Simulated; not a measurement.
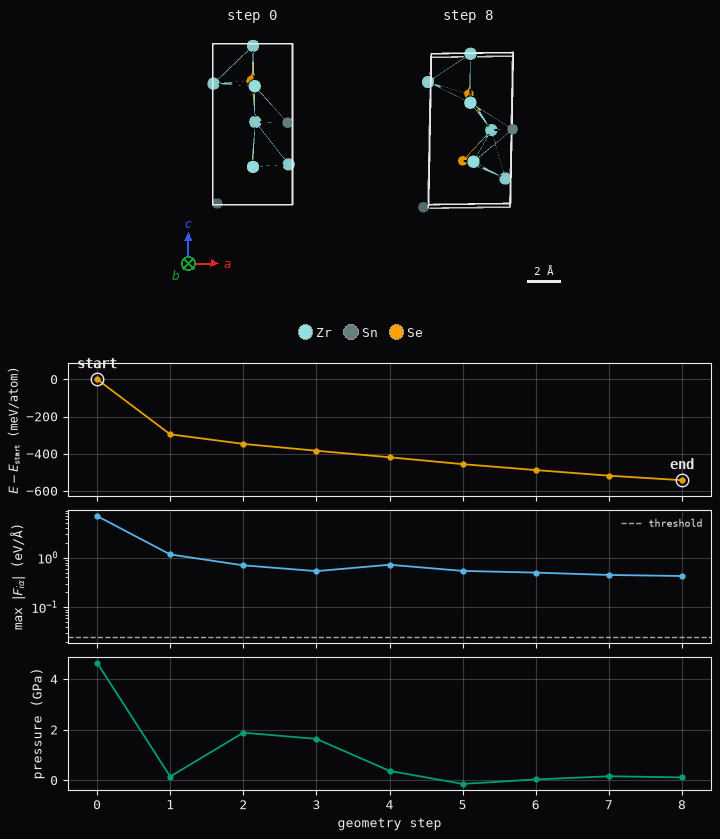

First and last geometry of a relaxation of a crystal of Zr₃SnSe (a generated structure, set up in P1) (coarse preliminary run), with the history of the run. The picture is a ball-and-stick view of the cell of the calculation, reduced to other axes, seen along the b axis. Lengths and directions refer to the drawn axes.

Method: DFT PBE, scalar-relativistic, plane waves, PAW. Set-up: plane-wave cutoff 420 eV; k-point mesh 4 × 4 × 2; occupations gaussian; smearing width 0.2 eV; no spin polarisation; cell and atoms relaxed; force threshold 0.025 eV/Å; at most 60 steps.

Q: What do the curves and the structures tell?

A: The run was cut off at its time limit before the relaxation converged, so the last structure is only a point on the way. A Zr atom moves most relative to the cell: 1.12 Å roughly along +a. By element the largest moves are Zr 1.12 Å, Se 0.69 Å, Sn 0.58 Å. The volume changes by −4.6 %, with a 4.924 → 5.047 Å (+2.5 %), b 5.162 → 5.149 Å (−0.3 %), c 9.930 → 9.323 Å (−6.1 %), α 90.5° → 95.7°, β 90.2° → 88.0°, γ 90.7° → 91.6°. Near-neighbour distances that change, for instance: Zr–Zr 4.981 → 3.291 Å, Zr–Zr 3.494 → 4.929 Å, Sn–Zr 3.802 → 3.060 Å, Sn–Zr 3.665 → 2.978 Å. New bonds form: Sn–Zr (3.66 → 2.98 Å), Sn–Zr (3.80 → 3.06 Å), Zr–Zr (3.43 → 2.84 Å), Zr–Zr (3.79 → 3.15 Å). Bond angles that change, for instance: Zr–Se–Zr 91.7° → 158.6°, Zr–Zr–Se 131.8° → 80.4°, Zr–Se–Zr 90.3° → 135.2°. The space group stays P1 (No. 1). After 8 geometry steps the energy has fallen by 542 meV per atom. The largest force component goes from 7 to 0.43 eV/Å. The pressure goes from 4.64 to 0.11 GPa. The run took 9.5 min on 1 thread of Intel(R) Xeon(R) Processor @ 2.70GHz, with other jobs on the host, peak memory 0.68 GiB.
